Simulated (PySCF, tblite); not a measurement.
**C2H8GeOSi2: geometry, infrared bands and NMR shifts**

Wanted: the infrared bands and NMR shifts of C2H8GeOSi2 (`[SiH3]C#C[SiH2][O][GeH3]`), by calculation.

Programs: tblite 0.8.0 and PySCF 2.14.0, with density-fitted response routines of our own. Each step states its level of theory. These are calculated values for one molecule in the gas phase, unless marked as measured. Atoms are numbered from 0 throughout.

## Step 1: The starting structure

14 atoms, charge 0, multiplicity 1; geometry from: force field or distance geometry start.

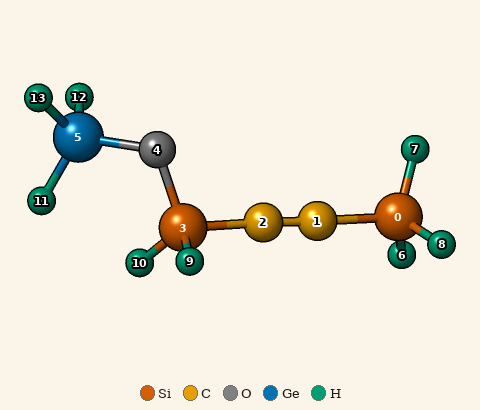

As it starts; silicon orange, carbon amber, oxygen grey, germanium blue, hydrogen teal, atoms numbered.

## Step 2: Geometry optimisation with GFN2-xTB

The job: settings as JSON, then the geometry in Å.

```
{"job": {"kind": "relax", "xc": "GFN2-xTB", "basis": "xTB"}, "charge": 0, "multiplicity": 1}
Si    -3.726700     0.363000     0.684500
C     -2.014400     0.536800     0.067900
C     -0.867000     0.634300    -0.317300
Si     0.825500     0.812600    -0.949900
O      1.859900     0.914400     0.426500
Ge     3.252400    -0.192000     0.287100
H     -4.375000    -0.824100     0.077300
H     -3.704500     0.251900     2.148000
H     -4.426400     1.600200     0.280000
H      0.851400     2.055100    -1.709100
H      1.181100    -0.325800    -1.809500
H      3.496400    -0.666300    -1.165100
H      3.105700    -1.436900     1.219900
H      4.541000     0.556500     0.737600
```

Started as:

```
$ OMP_NUM_THREADS=1 python probes_run.py task.json out
```

The driver reads the jobs from task.json and runs them one after another.

The program printed:

```text
step      E/eV     max force
  0    -484.15128    1.992
  1    -484.23258    2.659
  2    -484.32020    1.998
  3    -484.37805    0.825
  4    -484.42220    0.580
  5    -484.45201    0.498
  6    -484.46355    0.386
  7    -484.48937    0.440
  8    -484.50288    0.378
  9    -484.51953    0.330
 10    -484.52974    0.311
 11    -484.54022    0.347
 12    -484.55227    0.355
 13    -484.56673    0.406
 14    -484.57830    0.367
 15    -484.58505    0.217
 16    -484.58934    0.213
 17    -484.59437    0.296
 18    -484.60161    0.280
 19    -484.61045    0.270
 20    -484.61891    0.285
 21    -484.62604    0.250
 22    -484.63257    0.197
 23    -484.63559    0.109
 24    -484.63704    0.087
 25    -484.63856    0.114
 26    -484.63982    0.106
 27    -484.64114    0.073
 28    -484.64230    0.076
 29    -484.64325    0.070
 30    -484.64396    0.068
 31    -484.64452    0.070
 32    -484.64504    0.067
 33    -484.64564    0.071
 34    -484.64636    0.087
 35    -484.64725    0.096
 36    -484.64822    0.076
 37    -484.64905    0.063
 38    -484.64966    0.062
 39    -484.65015    0.067
 40    -484.65070    0.073
 41    -484.65155    0.110
 42    -484.65275    0.123
 43    -484.65386    0.090
 44    -484.65468    0.066
 45    -484.65526    0.076
 46    -484.65585    0.087
 47    -484.65668    0.113
 48    -484.65782    0.110
 49    -484.65910    0.080
 50    -484.66021    0.076
 51    -484.66108    0.131
 52    -484.66160    0.114
 53    -484.66263    0.111
 54    -484.66377    0.072
 55    -484.66455    0.051
 56    -484.66493    0.052
 57    -484.66523    0.053
 58    -484.66554    0.050
 59    -484.66608    0.059
 60    -484.66673    0.072
 61    -484.66729    0.057
 62    -484.66757    0.028
 63    -484.66770    0.021
 64    -484.66777    0.019
 65    -484.66785    0.019
 66    -484.66797    0.021
 67    -484.66812    0.025
 68    -484.66826    0.025
 69    -484.66834    0.019
 70    -484.66838    0.021
 71    -484.66842    0.014
 72    -484.66849    0.023
 73    -484.66860    0.032
 74    -484.66870    0.027
 75    -484.66876    0.014
 76    -484.66879    0.014
 77    -484.66883    0.019
 78    -484.66890    0.028
 79    -484.66903    0.033
 80    -484.66915    0.026
 81    -484.66921    0.014
 82    -484.66924    0.015
 83    -484.66926    0.014
 84    -484.66931    0.015
 85    -484.66939    0.021
 86    -484.66949    0.020
 87    -484.66957    0.014
 88    -484.66961    0.011
 89    -484.66963    0.013
 90    -484.66967    0.017
 91    -484.66973    0.017
 92    -484.66983    0.020
 93    -484.66988    0.026
 94    -484.66993    0.013
 95    -484.66996    0.010
 96    -484.66997    0.009
```

Hardware: 1 thread of Arm Neoverse N1, shared host.

Relaxation path: (not every step is listed)

| step | energy from step 0 (eV) | largest force (eV/Å) |
| --- | --- | --- |
| 0 | 0.0000 | 1.9922 |
| 1 | -0.0813 | 2.6589 |
| 2 | -0.1689 | 1.9979 |
| 3 | -0.2268 | 0.8251 |
| 4 | -0.2709 | 0.5796 |
| 5 | -0.3007 | 0.4982 |
| 6 | -0.3123 | 0.3857 |
| 7 | -0.3381 | 0.4399 |
| 8 | -0.3516 | 0.3778 |
| 16 | -0.4381 | 0.2134 |
| 24 | -0.4858 | 0.0871 |
| 32 | -0.4938 | 0.0666 |
| 40 | -0.4994 | 0.0734 |
| 48 | -0.5065 | 0.1100 |
| 56 | -0.5137 | 0.0519 |
| 64 | -0.5165 | 0.0192 |
| 72 | -0.5172 | 0.0233 |
| 80 | -0.5179 | 0.0264 |
| 88 | -0.5183 | 0.0111 |
| 91 | -0.5185 | 0.0175 |
| 92 | -0.5186 | 0.0205 |
| 93 | -0.5186 | 0.0263 |
| 94 | -0.5187 | 0.0132 |
| 95 | -0.5187 | 0.0102 |
| 96 | -0.5187 | 0.0087 |

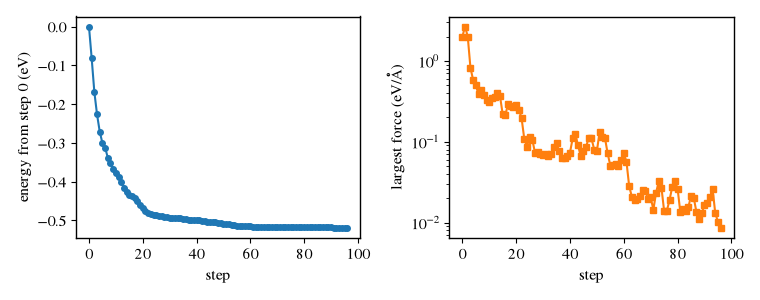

Energy and force, step by step.

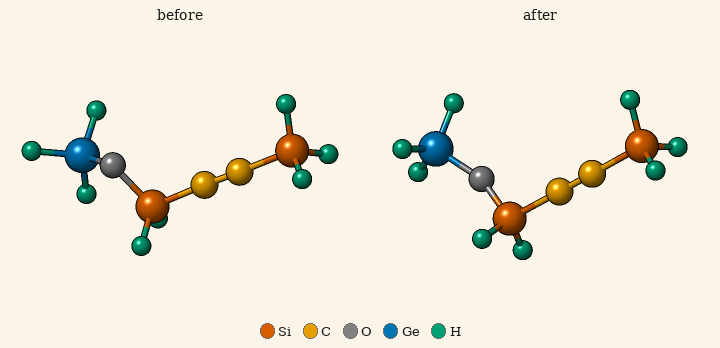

The geometry before (left) and after (right).

Distances of close pairs at the start and the end, largest changes first:

```csv
bond,before (Å),after (Å),change (Å)
Si3–O4,1.725,1.629,-0.096
Ge5–H12,1.563,1.496,-0.066
O4–Ge5,1.784,1.720,-0.064
Ge5–H13,1.557,1.502,-0.055
Ge5–H11,1.547,1.502,-0.045
C2–Si3,1.816,1.853,+0.038
Si0–C1,1.828,1.849,+0.021
Si0–H6,1.483,1.466,-0.017
```

The final coordinates are the input of the step that follows.

## Step 3: Harmonic vibrations with GFN2-xTB

The job: settings as JSON, then the geometry in Å.

```
{"job": {"kind": "ir", "xc": "GFN2-xTB", "basis": "xTB"}, "charge": 0, "multiplicity": 1}
Si    -3.629263     0.369041     0.829613
C     -1.984209     0.562763     0.007986
C     -0.901891     0.677177    -0.523603
Si     0.755570     0.835826    -1.337316
O      1.805413     0.021927    -0.394552
Ge     3.274220    -0.322274     0.432105
H     -4.269464    -0.836845     0.296543
H     -3.418994     0.245127     2.274886
H     -4.440371     1.552954     0.530325
H      1.147550     2.248174    -1.406046
H      0.765068     0.163864    -2.639077
H      4.204815    -0.934553    -0.575101
H      2.881161    -1.277968     1.514476
H      3.809717     0.974338     0.967594
```

The program printed:

```text
mode    cm-1     km/mol
  1     -27.9      2.54
  2     -11.4      0.01
  3      17.0      0.28
  4      48.1      2.74
  5      73.2      1.81
  6     111.9      1.66
  7     167.3      7.14
  8     251.7      0.13
  9     290.1      7.53
 10     409.1     29.23
 11     447.1     14.94
 12     504.5     55.73
 13     534.6     73.20
 14     537.8    123.44
 15     572.5     89.55
 16     585.6     78.23
 17     615.1     57.04
 18     729.8   1265.51
 19     750.1    296.00
 20     775.2     90.50
 21     785.9    194.02
 22     787.5    161.06
 23     793.3    251.60
 24     798.6    152.51
 25     804.2    176.05
 26     868.4    336.54
 27     961.4    406.76
 28    1930.8    103.97
 29    2002.5    483.30
 30    2033.4    449.27
 31    2188.8    387.71
 32    2220.0    227.05
 33    2239.2    438.41
 34    2241.5    455.00
 35    2245.7      6.39
 36    2255.2    122.73
```

The strongest bands and the atoms that carry them (share of the mass-weighted mode):

```
cm⁻¹  km/mol                                  atoms
 730  1265.5  H10 20 %, H9 20 %, H12 13 %, H13 11 %
 868   336.5   C2 34 %, C1 34 %, Si0 15 %, Si3 14 %
 961   406.8                      O4 72 %, Si3 18 %
2002   483.3                     H11 50 %, H13 48 %
2033   449.3                               H12 81 %
2189   387.7                      H9 83 %, H10 13 %
2239   438.4                       H8 69 %, H7 17 %
2242   455.0                       H6 50 %, H7 45 %
```

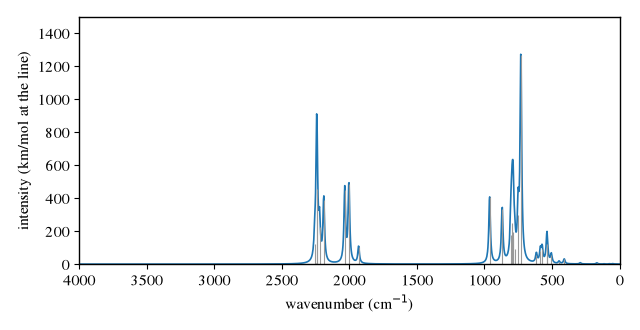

The infrared spectrum from these modes, unscaled. Lines are broadened to a width of 14 cm⁻¹ (Lorentzian).

## Step 4: Shielding tensors: PBE0/pcSseg-1

Settings changed since step 3:

```diff
@@ -1,2 +1,2 @@
-{"job": {"kind": "ir", "xc": "GFN2-xTB", "basis": "xTB"}, "charge": 0, "multiplicity": 1}
+{"job": {"kind": "nmr", "xc": "PBE0", "basis": "pcSseg-1"}, "charge": 0, "multiplicity": 1}
 Si    -3.629263     0.369041     0.829613
```

Method: GIAO PBE0/pcSseg-1 NMR shielding, non-relativistic, gas phase.

The program printed:

```text
coarse grid: 55560 points
cycle   1  E = -2811.1087852280  dE = -1.970e-01  |g| = 1.190e+00  |ddm| = 3.641e+00
cycle   2  E = -2810.8087626663  dE =  3.000e-01  |g| = 1.694e+00  |ddm| = 2.014e+00
cycle   3  E = -2811.2612693113  dE = -4.525e-01  |g| = 3.073e-01  |ddm| = 1.538e+00
cycle   4  E = -2811.2772286455  dE = -1.596e-02  |g| = 8.039e-02  |ddm| = 2.541e-01
cycle   5  E = -2811.2776393679  dE = -4.107e-04  |g| = 4.845e-02  |ddm| = 7.624e-02
cycle   6  E = -2811.2782203242  dE = -5.810e-04  |g| = 8.462e-03  |ddm| = 3.551e-02
cycle   7  E = -2811.2782370278  dE = -1.670e-05  |g| = 1.254e-03  |ddm| = 8.049e-03
cycle   8  E = -2811.2782373980  dE = -3.701e-07  |g| = 1.349e-04  |ddm| = 1.653e-03
final grid: 113496 points
cycle   9  E = -2811.2782460359  dE = -2.255e-08  |g| = 1.057e-04  |ddm| = 1.567e-03
cycle  10  E = -2811.2782460344  dE =  1.499e-09  |g| = 1.361e-04  |ddm| = 2.070e-04
cycle  11  E = -2811.2782460377  dE = -3.351e-09  |g| = 3.858e-05  |ddm| = 1.184e-04
cycle  12  E = -2811.2782460380  dE = -2.810e-10  |g| = 1.139e-05  |ddm| = 3.082e-05
converged SCF energy = -2811.2782460380

GIAO shielding tensors (ppm)
atom      isotropic    diamagn.    paramagn.     s11        s22        s33       span
  0 Si     448.588     882.102    -433.514    441.919    442.429    461.418     19.499
  1 C       77.551     264.955    -187.403    -16.309     -9.284    258.248    274.558
  2 C       65.282     265.466    -200.184    -39.310    -28.809    263.965    303.275
  3 Si     402.565     881.548    -478.983    361.235    384.012    462.448    101.214
  4 O      348.388     406.131     -57.743    258.002    378.288    408.875    150.873
  5 Ge    1413.767    2755.103   -1341.336   1302.281   1310.953   1628.066    325.785
  6 H       27.467      29.025      -1.558     24.025     25.928     32.449      8.424
  7 H       27.451      29.679      -2.227     23.961     26.136     32.257      8.296
  8 H       27.500      28.087      -0.587     24.059     25.884     32.557      8.498
  9 H       26.547      29.273      -2.727     22.927     25.419     31.294      8.368
 10 H       26.502      29.508      -3.005     22.733     25.185     31.589      8.856
 11 H       26.597      27.672      -1.075     19.648     22.480     37.661     18.012
 12 H       26.582      29.270      -2.688     19.480     22.907     37.360     17.880
 13 H       26.581      28.151      -1.570     19.790     22.689     37.266     17.476
```

Wall time 63 s (1 thread of Arm Neoverse N1, shared host); peak memory 0.79 GiB.

Shifts follow as δ = σ(reference) − σ, with reference shieldings (ppm) from runs at the same level and on the same kind of geometry: ¹H TMS 31.72, ¹³C TMS 186.9, ²⁹Si TMS 349.2, ¹⁷O H2O 336.1, ⁷³Ge GeMe4 1331. The references are single molecules in the gas phase, so shifts against H2O, NH3, PH3, H3PO4 or CFCl3 are not on the usual liquid scales and can be off by tens of ppm. Atoms listed in one row are averaged.

| atoms | environment | σ (ppm) | δ (ppm) |
| --- | --- | --- | --- |
| C2 | alkyne carbon | 65.3 | 121.6 |
| C1 | alkyne carbon | 77.6 | 109.4 |
| H9, H10 | hydrogen on a silicon bonded to C, O | 26.52 | 5.19 |
| H11, H12, H13 | hydrogen on a germanium bonded to O | 26.59 | 5.13 |
| H6, H7, H8 | hydrogen on a silicon bonded to C | 27.47 | 4.24 |
| Si3 | silicon bonded to C, O, 2 H | 402.6 | -53.4 |
| Si0 | silicon bonded to C, 3 H | 448.6 | -99.4 |
| O4 | oxygen bonded to Ge, Si | 348.4 | -12.3 |
| Ge5 | germanium bonded to O, 3 H | 1414 | -83 |

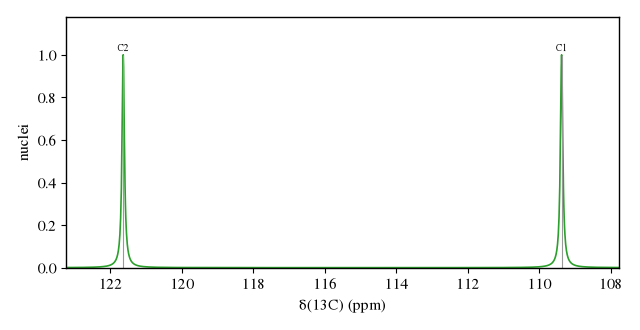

¹³C lines at the computed shifts, without couplings. Lines are broadened to a width of 0.08 ppm (Lorentzian).

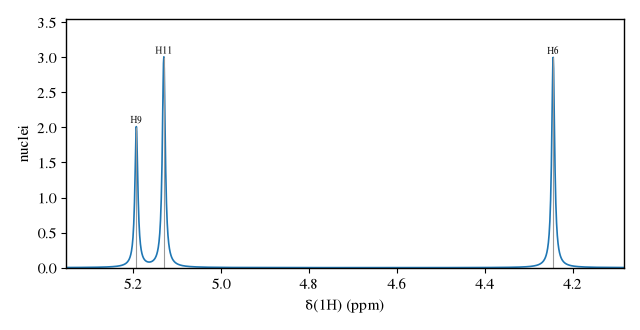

¹H lines at the computed shifts, without couplings. Lines are broadened to a width of 0.01 ppm (Lorentzian).

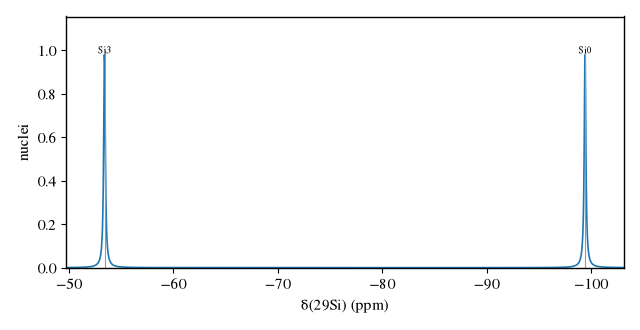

²⁹Si lines at the computed shifts, without couplings. Lines are broadened to a width of 0.18 ppm (Lorentzian).

Charges from the same density, by scheme (e):

```
atoms  Mulliken    IAO  Hirshfeld  ESP fit
  Si0      0.53   0.63       0.34     0.42
   C1     -0.29  -0.31      -0.14    -0.15
   C2     -0.27  -0.32      -0.15    -0.28
  Si3      0.89   1.03       0.41     0.68
   O4     -0.84  -0.87      -0.33    -0.42
  Ge5      0.59   0.77       0.41     0.45
```

ESP fit charges:

Si0 0.42; C1 -0.15; C2 -0.28; Si3 0.68; O4 -0.42; Ge5 0.45; H6 -0.08; H7 -0.07; H8 -0.08; H9 -0.12; H10 -0.13; H11 -0.08; H12 -0.07; H13 -0.07

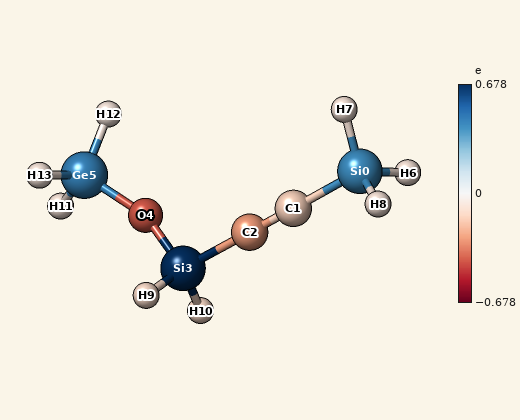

ESP fit charges, as colours on the atoms.

Mayer bond orders: Si0–C1 0.96, C1–C2 2.48, C2–Si3 0.93, Si3–O4 1.00, O4–Ge5 0.73.

Orbitals, density, ELF and potential are computed afterwards from the orbital file.

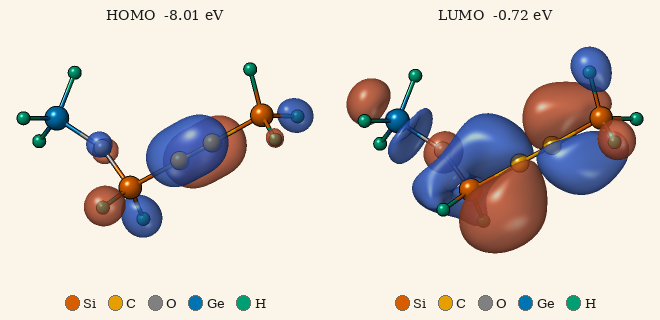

PBE0/pcSseg-1 orbitals near the gap, drawn at the value that encloses 70 % of each; the two colours are the two signs.

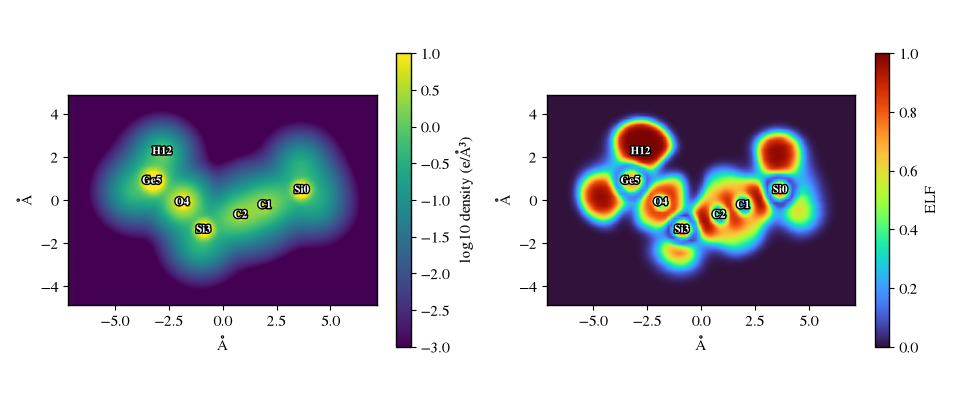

Density (left) and ELF (right) in a plane through or near 7 of the atoms.

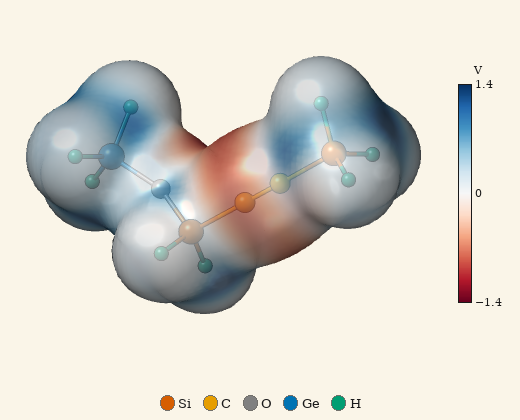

The potential that a unit positive charge feels on the 0.002 e/bohr³ surface, from -0.90 V near O4 to 1.40 V near H11.

## Step 5: Summary of results

```
                                                              quantity                  value
                             strongest single infrared mode (GFN2-xTB)  730 cm⁻¹, 1266 km/mol
                                          zero-point energy (GFN2-xTB)          46.6 kcal/mol
                                ¹³C shifts against TMS (PBE0/pcSseg-1)       121.6, 109.4 ppm
¹H shifts against TMS (PBE0/pcSseg-1, means over atoms taken as alike)   5.19, 5.13, 4.24 ppm
                               ²⁹Si shifts against TMS (PBE0/pcSseg-1)       -53.4, -99.4 ppm
                                ¹⁷O shifts against H2O (PBE0/pcSseg-1)              -12.3 ppm
                             ⁷³Ge shifts against GeMe4 (PBE0/pcSseg-1)                -83 ppm
                                 surface potential, least and greatest     -0.90 V and 1.40 V
```

In words: Relaxing lowered the energy by 0.519 eV in 96 steps; the close pair that moved most is Si3–O4, from 1.725 to 1.629 Å. The lowest mode is imaginary (28i cm⁻¹), so the xTB geometry is not a minimum. The strongest single mode, at 730 cm⁻¹, is spread over many atoms; the largest shares are those of H10, H9. GFN2-xTB is a fitted tight-binding method: band positions and strengths are rough. Its intensities can rank the bands wrongly. At PBE0/pcSseg-1: The largest span, 326 ppm, is at Ge5, where the paramagnetic term is -1341 ppm. By nearest atom (PBE0/pcSseg-1), the HOMO sits on C1, C2 about 36 % each; H9, H10 about 7 % each and the LUMO on C1, C2 about 22 % each; Si3 12 %. Spin-orbit coupling is left out, which matters for shieldings and couplings at and beside the heavy atoms.
